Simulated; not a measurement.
## RbH (model cell, started as zinc blende): phonon inputs changed

Wanted: the effect of changed and faulty phonon settings on RbH (model cell, started as zinc blende).

Method: DFT PBE, scalar-relativistic, plane waves, PAW; PAW set soft_1.

The structure was built from a prototype and need not be the compound's stable phase.

### Step 1. The structure

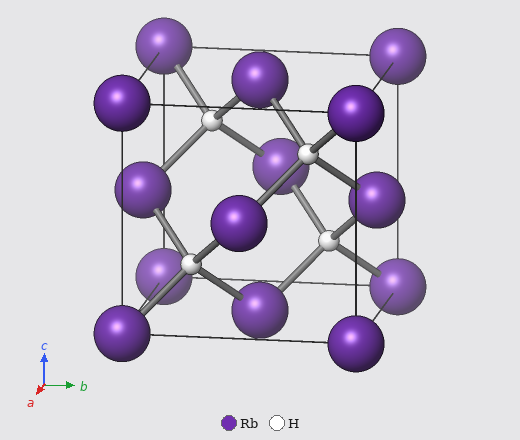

The starting structure, seen slightly off an axis (rubidium purple, hydrogen white). This picture shows the conventional cell, with its axes. Bonds to atoms that aren't drawn are left out. Some periodic images of atoms are drawn too.

### Step 2. Modes at Γ

The cell comes from relaxations at this level that are not shown. The zone centre comes first: it holds the modes that light can see, as far as symmetry allows. The response to a homogeneous field gives the Born charges and the dielectric tensor, and its change with displacement the Raman tensors.

Contents of input.yaml:

```yaml
crystal:
  lattice:
    - [0.0, 3.2970714613, 3.2970714613]
    - [3.2970714613, 0.0, 3.2970714613]
    - [3.2970714613, 3.2970714613, 0.0]
  atoms:
    - { symbol: Rb, position: [0.0, 0.0, 0.0] }
    - { symbol: H, position: [0.25, 0.25, 0.25] }
kpoints:
  mp_grid: { grid: [8, 8, 8] }
hamiltonian:
  xc: pbe
  pseudopotentials: { kind: paw, paw: { folder: soft_1 } }
scf:
  occupations: { method: fixed }
output:
  eigenvalues: true
phonons:
  method: dfpt
  dielectric: true
  rigid_motions: translations
  raman: true
```

Command:

```console
dft run input.yaml --threads 4 --pin off --max-ram 10240MiB --backend cpu --events-out ev --progress --plain --runs-dir out
```

Numbers of over 12 decimals in the logs are rounded to 6 here.

What it wrote:

```text
Engine: dft, x86_64-unknown-linux-gnu
Pseudopotentials: kind: paw
Pseudopotential: Rb, paw, valence charge 9, recommended cutoff 420 eV (normal), soft_1/Rb.paw
Pseudopotential: H, paw, valence charge 1, recommended cutoff 420 eV (normal), soft_1/H.paw
Functional definition: PBE
  parameter kappa = 0.804
  parameter beta = 0.066725
  exchange = pbe_x(kappa = kappa, mu = beta*pi^2/3)
  correlation = pbe_c(beta = beta)
Crystal: 2 atoms, lattice volume = 71.683 Å³
Basis set: ecut = 420 eV, 1411 PW (Γ), exchange–correlation on 64×64×64 points (8 copies of the dense FFT grid, shifted against one another)
Bands: 9, of which v1, the nominal top of the filled ones, is band 5 counted from 1 (4 counted from 0)
Symmetry: 24 space group operations
k-points: 95 of 512 (irreducible under 4 space group operations, time reversal used)
Non-local potential: Rb, projectors of the file, l = 0: 3, l = 1: 2, l = 2: 2
Non-local potential: H, projectors of the file, l = 0: 2, l = 1: 1
PAW form: soft (Blöchl's): semilocal exchange-correlation on the pseudo side does not see the compensation charge
PAW one-centre angular grid: Rb, 110 points (default); XC on 64 Gauss nodes
PAW one-centre angular grid: H, 110 points (default); XC on 64 Gauss nodes
Initial density: superposition of atomic densities (chi_scale 0.1, normalization cell, long waves kept (reshape's long-wave potential 0.00 eV rms))
Initial wavefunctions: pseudopotential atomic-orbital guess
Functional: x = pbe(κ = 0.804, μ = 0.219515), c = pbe(β = 0.066725)
SCF iter   1: F=—  HF=-3284.047138 eV  |F-HF|=—  |Δ(HF+E_count)|=         —  Δρ=3.93e-2  dr2=1.87e0  ethr=3.10e-3  ⟨swp⟩=5.2  Hψ=5429  notcnv=0  defer=174
preconditioner: auto → none  [insulator: Δε(μ)=4.754 eV  Ē_g=13.437 eV  n_scr=14 (ndim 8)  ℏωp=12.4 eV  f_vac=0.000  ε∞_Penn≈1.9]
SCF iter   2: F=—  HF=-3283.413847 eV  |F-HF|=—  |Δ(HF+E_count)|=   6.33e-1  Δρ=6.09e-3  dr2=5.70e-2  ethr=3.10e-3  ⟨swp⟩=2.4  Hψ=1981  notcnv=0  defer=175
SCF iter   3: F=—  HF=-3283.430640 eV  |F-HF|=—  |Δ(HF+E_count)|=   1.68e-2  Δρ=3.39e-3  dr2=7.23e-3  ethr=5.70e-4  ⟨swp⟩=2.0  Hψ=1720  notcnv=0  defer=178
SCF iter   4: F=—  HF=-3283.439466 eV  |F-HF|=—  |Δ(HF+E_count)|=   8.83e-3  Δρ=2.63e-4  dr2=7.31e-5  ethr=7.23e-5  ⟨swp⟩=3.0  Hψ=1310  notcnv=0  defer=178
SCF iter   5: F=—  HF=-3283.439586 eV  |F-HF|=—  |Δ(HF+E_count)|=   1.20e-4  Δρ=4.11e-5  dr2=1.16e-6  ethr=7.31e-7  ⟨swp⟩=2.0  Hψ=1437  notcnv=0  defer=178
SCF iter   6: F=—  HF=-3283.439591 eV  |F-HF|=—  |Δ(HF+E_count)|=   4.88e-6  Δρ=1.09e-5  dr2=8.61e-8  ethr=1.16e-8  ⟨swp⟩=2.0  Hψ=1506  notcnv=0  defer=171
SCF iter   7: F=—  HF=-3283.439591 eV  |F-HF|=—  |Δ(HF+E_count)|=   1.81e-8  Δρ=1.79e-6  dr2=1.97e-9  ethr=8.61e-10  ⟨swp⟩=2.0  Hψ=1275  notcnv=0  defer=171
SCF iter   8: F=-3283.439591 eV  HF=-3283.439591 eV  |F-HF|=8.64e-12  |Δ(HF+E_count)|=  3.01e-10  Δρ=1.04e-7  dr2=7.60e-12  ethr=1.00e-12  ⟨swp⟩=11.7  Hψ=6504  notcnv=0
SCF 1 converged in 8 iterations: F = -3283.439591 eV  dr2 = 7.60e-12
  greatest PAW one-centre occupation: 0.974 electrons in one spin orbital (limit 2), on the Rb atom at site 0 (counted from 0), in its partial waves of l = 0
DFPT response loops at Γ: preconditioner auto → none (the input reference at scf.mixing.eps_inf says where Resta's filter doesn't serve); β = 0.50; Broyden in place of MSR1
── the response to a field inside a basis, on 8×8×8 k-points: an SCF that follows is theirs, and a resumed run solves both again ──
Bands: 6, of which v1, the nominal top of the filled ones, is band 5 counted from 1 (4 counted from 0)
k-points: 60 of 512 (irreducible under 6 space group operations, time reversal used)
Initial density: handed on by an earlier stage of this run
Initial wavefunctions: pseudopotential atomic-orbital guess (no wavefunctions were taken with the density)
Eigensolver: Dense (60 Hₖ)
SCF iter   1: F=—  HF=-3283.439353 eV  |F-HF|=—  |Δ(HF+E_count)|=         —  Δρ=1.15e-4  dr2=1.62e-6  ethr=1.00e-1
preconditioner: auto → none  [insulator: Δε(μ)=3.436 eV  Ē_g=11.511 eV  n_scr=14 (ndim 8)  ℏωp=12.4 eV  f_vac=0.195  ε∞_Penn≈2.2]
SCF iter   2: F=—  HF=-3283.439356 eV  |F-HF|=—  |Δ(HF+E_count)|=   2.61e-6  Δρ=5.71e-5  dr2=3.76e-7  ethr=1.62e-8
SCF iter   3: F=—  HF=-3283.439357 eV  |F-HF|=—  |Δ(HF+E_count)|=   1.03e-6  Δρ=6.23e-6  dr2=8.58e-9  ethr=3.76e-9
SCF iter   4: F=-3283.439357 eV  HF=-3283.439357 eV  |F-HF|=8.73e-11  |Δ(HF+E_count)|=   7.02e-9  Δρ=4.38e-7  dr2=8.42e-11  ethr=8.58e-11
SCF 1 converged in 4 iterations: F = -3283.439357 eV  dr2 = 8.42e-11
DFPT response loops at Γ: mixed as the last ones told, above
DFPT response loops at Γ: mixed as the last ones told, above
DFPT response loops at Γ: mixed as the last ones told, above
SCF converged after 8 iterations
Free energy (F): -3283.439591 eV
Harris-Foulkes:  -3283.439591 eV  (|F-HF|=8.64e-12)
Internal energy: -3283.439591 eV  (E = F + TS)
E sigma→0 (E₀):  -3283.439591 eV
Fermi energy:    0.731814 eV
--- Per-component energies (eV) ---
  E_band       = -106.724181
  E_kinetic    = 193.450713
  E_local      = -659.248240  (includes V_loc(G=0)·N_el)
  E_nonlocal   = 188.170832
  E_hartree    = 176.207466
  E_xc         = -132.903663
  E_vxc        = -140.585829  (∫ρ·V_xc dr)
  E_paw        = -2622.864168  (= ΣΔE_a)
  E_vpaw       = -40.925658  (= ΣTr[D̂ρ^β])
  E_aug_tail   = -0.000886  (compensation charges beyond the density's cutoff)
  E_ewald      = -426.251645
  E_smearing   = -0.000000  (= −TS)
  E_closure    = 0.000000  (closes the sum)
  Σ components = -3283.439591   (vs F -3283.439591, Δ=0.00e0)
--- Band table (eV; the first three rows and the last of 95) ---
  k-point 0: bands = ["-25.3626", "-9.3775", "-9.3775", "-9.3775", "-0.5927", "5.6174", "7.0344", "7.0344", "7.0344"]
  k-point 1: bands = ["-25.3608", "-9.4131", "-9.3817", "-9.3817", "-0.4473", "5.1251", "7.1284", "7.1284", "7.6532"]
  k-point 2: bands = ["-25.3564", "-9.4967", "-9.3919", "-9.3919", "-0.0904", "4.5656", "7.1947", "7.1947", "8.2218"]
  k-point 94: bands = ["-25.3460", "-9.5443", "-9.5141", "-9.4566", "0.7306", "4.8233", "5.5484", "6.3876", "9.3266"]
--- Phonons (Γ-DFPT): 2 representative perturbations + reference, on 95 of 512 k-points (Σ response iterations 7) ---
  k mesh reduced under 4 symmetry operations, with k and −k counted as one. Each operation leaves every solved perturbation unchanged. A smaller set is not considered because the run solves the response to a homogeneous field
  ASR residual: 2.509e-4 → 0.000e0 eV/Å²; symmetrization residual: 1.700e-7 eV/Å²
  ASR residual per site (eV/Å²): 2.51e-4 4.18e-5
  Γ frequencies (cm⁻¹): 0.00 0.00 0.00 477.84 477.84 477.84
  ε∞ (high-frequency dielectric tensor):
        2.373460     0.000000    -0.000000
       -0.000000     2.373460    -0.000000
        0.000000     0.000000     2.373460
  ε⁰ (static dielectric tensor: ions relaxed, cell fixed):
        5.150905    -0.000000    -0.000000
       -0.000000     5.150905    -0.000000
       -0.000000    -0.000000     5.150905
  ε⁰ − ε∞ (ionic part):
        2.777445    -0.000000    -0.000000
       -0.000000     2.777445    -0.000000
       -0.000000    -0.000000     2.777445
  softest optical mode at Γ: 477.84 cm⁻¹; the repairs (sum rule, projections) moved no ω² at Γ by more than (3.40 cm⁻¹)²
  Born effective charges Z* (e; rows j = field, columns β = displacement):
    site 0:
         0.95937    0.00000   -0.00000
        -0.00000    0.95937   -0.00000
        -0.00000   -0.00000    0.95937
    site 1:
        -0.95937   -0.00000    0.00000
         0.00000   -0.95937    0.00000
         0.00000    0.00000   -0.95937
  Z* charge neutrality: 3.842e-5 e pre-enforcement
  k-mesh period / interband length: 37.3 Å / 1.08 Å = 34.66 at k = (0.0000, 0.0000, -0.5000), direct gap 3.916 eV — 14 or more, which is no proof of convergence
  Raman tensors (in the event stream and the table raman_tensors.tsv): an entry may err by 3.3e-3 Å², one of the second-order susceptibility by 3.6e-2 pm/V (basis, points and sum rule); their sum over the sites missed zero by 2.030e-5 Å² ahead of its enforcement
  optical modes at Γ without the LO–TO term, one row a degenerate level:
      ω (cm⁻¹)  modes    IR ((D/Å)²/amu)  static Raman (Å⁴/amu)  depolarisation
        477.84      3            63.9422                27.5175           0.750
  optical modes at Γ + LO–TO along q̂ = [1.0000, 0.0000, 0.0000]:
      ω (cm⁻¹)  modes    IR ((D/Å)²/amu)  static Raman (Å⁴/amu)  depolarisation
        477.84      2            42.6281                18.3450           0.750
        703.94      1            21.3141                 0.7166           0.750
  optical modes at Γ + LO–TO along q̂ = [0.0000, 1.0000, 0.0000]:
      ω (cm⁻¹)  modes    IR ((D/Å)²/amu)  static Raman (Å⁴/amu)  depolarisation
        477.84      2            42.6281                18.3450           0.750
        703.94      1            21.3141                 0.7166           0.750
  optical modes at Γ + LO–TO along q̂ = [0.0000, 0.0000, 1.0000]:
      ω (cm⁻¹)  modes    IR ((D/Å)²/amu)  static Raman (Å⁴/amu)  depolarisation
        477.84      2            42.6281                18.3450           0.750
        703.94      1            21.3141                 0.7166           0.750
```

The job ended after 22 s (4 threads of Intel Xeon Platinum 8488C (Sapphire Rapids), shared host; peak memory 0.77 GiB; 80 s of CPU time).

Reading the cycles: dr2 is the Hartree energy of the density residual (eV), the measure of convergence; HF is the Harris–Foulkes estimate of the energy, which meets the free energy F at convergence.

This step gave:

* gap on the k-mesh: 3.400 eV
* volume per atom: 35.84 Å³
* sum-rule residual before enforcement: 2.51e-4 eV/Å²
* miss of the charge sum rule: 3.84e-5 e
* point group: -43m
* highest optical mode at the zone centre (no LO-TO term): 477.8 cm⁻¹
* lowest optical zone-centre mode: 477.8 cm⁻¹
* mean high-frequency dielectric constant: 2.373
* largest Born charge (third of the trace): 0.9594 e
* mean static dielectric constant: 5.151
* top of the zone-centre spectrum with the field: 703.9 cm⁻¹

Without the LO-TO term. Patterns of degenerate modes are one choice out of their space. The modes at Γ (shares of kinetic energy by element, %):

```tsv
mode	frequency (cm⁻¹)	symmetry	Rb %	H %
1	0.0	acoustic	99	1
2	0.0	acoustic	99	1
3	0.0	acoustic	99	1
4	477.8	T2	1	99
5	477.8	T2	1	99
6	477.8	T2	1	99
```

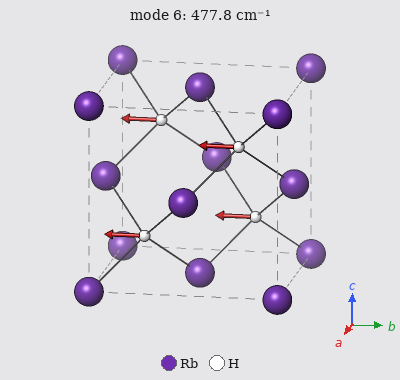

Displacement patterns of mode 6 at Γ; arrows are exaggerated. Bonds to atoms that aren't drawn are left out. Some periodic images of atoms are drawn too.

Before it was imposed, the acoustic sum rule was missed by 2.5e-4 eV/Å² and the charge sum rule by 3.8e-5 e. Small misses are needed for a sound result but don't prove that mesh and cutoff are converged. The lowest optical mode is real, 478 cm⁻¹.

### Step 3. The dispersion

Stability and thermal properties need the whole zone. Linear response on a 4×4×4 q mesh gives force constants as far as a supercell of that size would, and the tensors from the zone-centre run are typed in so that the long-range dipole term is interpolated apart.

input.yaml, the sections that differ from step 2:

```yaml
phonons:
  method: dfpt
  qmesh: [4, 4, 4]
  temperatures: { t_max: 1000, t_step: 50 }
  qpath:
    path:
      - [[0.0, 0.0, 0.0], [-0.5, -0.5, 0.0], [-0.375, -0.375, 0.25]]
      - [[-0.375, 0.0, 0.375], [0.0, 0.0, 0.0], [0.0, 0.0, 0.5], [-0.5, -0.25, 0.25], [-0.5, -0.5, 0.0]]
    npoints: 10
  non_analytic_term:
    high_frequency_dielectric_tensor: [[2.3735, 0.0, 0.0], [0.0, 2.3735, 0.0], [0.0, 0.0, 2.3735]]
    born_effective_charges:
      - { species: Rb, tensor: [[0.9594, 0.0, 0.0], [0.0, 0.9594, 0.0], [0.0, 0.0, 0.9594]] }
      - { species: H, tensor: [[-0.9594, 0.0, 0.0], [0.0, -0.9594, 0.0], [0.0, 0.0, -0.9594]] }
    source: "zone-centre run at this cell"
# crystal, kpoints, hamiltonian, scf, output: as in step 2
```

What it wrote:

```text
Warning: phonons: the dynamical matrix that this run interpolates holds no multipole term above the dipole-dipole one, and a site of this crystal is no centre of inversion, so its interpolated transverse optical and acoustic branches and sound speeds can stay off near Gamma, and the density of states and the thermodynamics with them. What a run solves at a wave vector of phonons.qpoints, Gamma apart, where the deck admits one, is free of this, and under fd what a larger phonons.supercell samples
[...]
Crystal: 2 atoms, lattice volume = 71.683 Å³
Basis set: ecut = 420 eV, 1411 PW (Γ), exchange–correlation on 64×64×64 points (8 copies of the dense FFT grid, shifted against one another)
Bands: 9, of which v1, the nominal top of the filled ones, is band 5 counted from 1 (4 counted from 0)
Symmetry: 24 space group operations
k-points: 29 of 512 (time reversal used)
[...]
SCF iter   1: F=—  HF=-3284.047147 eV  |F-HF|=—  |Δ(HF+E_count)|=         —  Δρ=3.93e-2  dr2=1.87e0  ethr=3.10e-3  ⟨swp⟩=5.2  Hψ=1663  notcnv=0  defer=50
[...]
SCF iter   8: F=-3283.439591 eV  HF=-3283.439591 eV  |F-HF|=1.00e-11  |Δ(HF+E_count)|=  3.14e-10  Δρ=1.08e-7  dr2=8.12e-12  ethr=1.00e-12  ⟨swp⟩=9.8  Hψ=2073  notcnv=0
SCF 1 converged in 8 iterations: F = -3283.439591 eV  dr2 = 8.12e-12
[...]
NSCF: frozen V_eff on 29 k-points
[...]
DFPT response loops at q = (0, 0, 0) (fractional): preconditioner auto → none (the input reference at scf.mixing.eps_inf says where Resta's filter doesn't serve); β = 0.50; Broyden in place of MSR1
[...]
SCF converged after 8 iterations
Free energy (F): -3283.439591 eV
[...]
Internal energy: -3283.439591 eV  (E = F + TS)
E sigma→0 (E₀):  -3283.439591 eV
Fermi energy:    0.731814 eV
[...]
--- Band table (eV; the first three rows and the last of 29) ---
[...]
--- Phonons (Γ-DFPT): 2 representative perturbations + reference (Σ response iterations 7) ---
  ASR residual: 2.686e-4 → 0.000e0 eV/Å²; symmetrization residual: 1.690e-7 eV/Å²
  ASR residual per site (eV/Å²): 2.69e-4 4.42e-5
  Γ frequencies (cm⁻¹): 0.00 0.00 0.00 477.84 477.84 477.84
--- Phonons (arbitrary-q DFPT): 8 irreducible q on the 4×4×4 mesh ---
  q = [0.0000, 0.0000, 0.0000] (star 1, of the zone-centre solve; hermiticity 4.04e-7, symmetrization 3.19e-14): -0.00 -0.00 0.00 477.84 477.84 477.84
  q = [0.0000, 0.0000, 0.2500] (star 8, 2 solved perturbations on 288 of 512 k-point pairs; hermiticity 1.57e-7, symmetrization 3.54e-9): 19.72 19.72 57.40 478.31 478.31 684.56
[...]
q = [0.0000, 0.2500, 0.2500] (star 6, 4 solved perturbations in 528 linear systems a pass and spin channel, the states on 164 of 512 k-point pairs; hermiticity 4.42e-7, symmetrization 1.42e-8): 34.97 34.97 52.45 484.15 484.15 689.14
[...]
sum rule: each row above includes the acoustic sum rule's correction from the zone centre's row sums; it moved no ω² by more than (3.45 cm⁻¹)²
  mesh force constants: q→R imaginary residual 1.11e-18; ASR residual 2.686e-4 → 0.000e0 eV/Å²; symmetrization residual 8.882e-16 eV/Å²
  interpolated dispersion: 63 rows × 6 modes
  density of states and harmonic sums: on the 16×16×16 q-mesh, interpolated from the force constants of a 4×4×4 supercell (with the dipole–dipole term of supplied tensors)
  largest difference from the sums on the solved wave vectors: F 1.31e-2 eV, S 1.71e-5 and C_V 3.93e-6 eV/K
  zero-point energy: 0.112014 eV/cell   skipped modes (ω ≤ 0): 3   left out of the sums: 1.22e-4 of the cell's modes: C_V's classical limit lies that fraction below 3 k_B per atom; for a crystal, a wire or a layer, F and S can be off by more, and a phonons.interpolated_qmesh denser along its periods is the remedy for the sampling
```

Run time: 39 s. Hardware: 4 threads; peak memory 1.1 GiB; 2.4 min of CPU time.

Numbers from this step:

```
sum-rule residual before enforcement                       : 2.69e-4 eV/Å²
lowest frequency on the path                               : 0 cm⁻¹
highest frequency on the path or at a solved wavevector    : 703.9 cm⁻¹
mean frequency                                             : 301.2 cm⁻¹
Debye temperature (second moment)                          : 734 K
logarithmic mean frequency                                 : 161.5 cm⁻¹
lowest mode on the q mesh (acoustic modes at Γ apart)      : 19.72 cm⁻¹
zero-point energy per atom                                 : 56.01 meV
heat capacity at 300 K                                     : 19.61 J/(mol atoms K)
vibrational entropy at 300 K                               : 34.46 J/(mol atoms K)
edges of the widest gap between branches, on path and mesh : 85.9, 477.8 cm⁻¹
```

Frequencies (cm⁻¹) solved at each irreducible wavevector; negative means imaginary. Frequencies by wavevector, by row:

```tsv
q in reciprocal lattice units	star	mode 1	mode 2	mode 3	mode 4	mode 5	mode 6
0 0 0	1	0	0	0	477.8	477.8	477.8
0 0 0.25	8	19.7	19.7	57.4	478.3	478.3	684.6
0 0 -0.5	4	28	28	85.9	478.9	478.9	663.4
0 0.25 0.25	6	35	35	52.5	484.1	484.1	689.1
0 0.25 -0.5	24	41.5	55.4	76.6	484.2	523.4	647
0 0.25 -0.25	12	30	56.1	71	478.4	531.2	644.1
0 -0.5 -0.5	3	51	51	80.4	489.4	489.4	672
0.25 -0.5 -0.25	6	59.7	67.9	68.6	492.7	560.4	612.9
```

Symmetry leaves 8 wavevectors to solve. The lowest mode among them, the acoustic zeros apart, lies at q = (0, 0, 0.25) and is real, 19.7 cm⁻¹.

(Part 1 of 2 ends here.)

[Logs are printed without paths, hosts, clocks, repeated set-up lines and the standing remarks that a program may print on its own settings, such as how far it seeks lower states.]

[Hosts, paths, dates, database ids (printed as entryN), source tags and the programs' standing remarks are cut or masked in the printed files.]
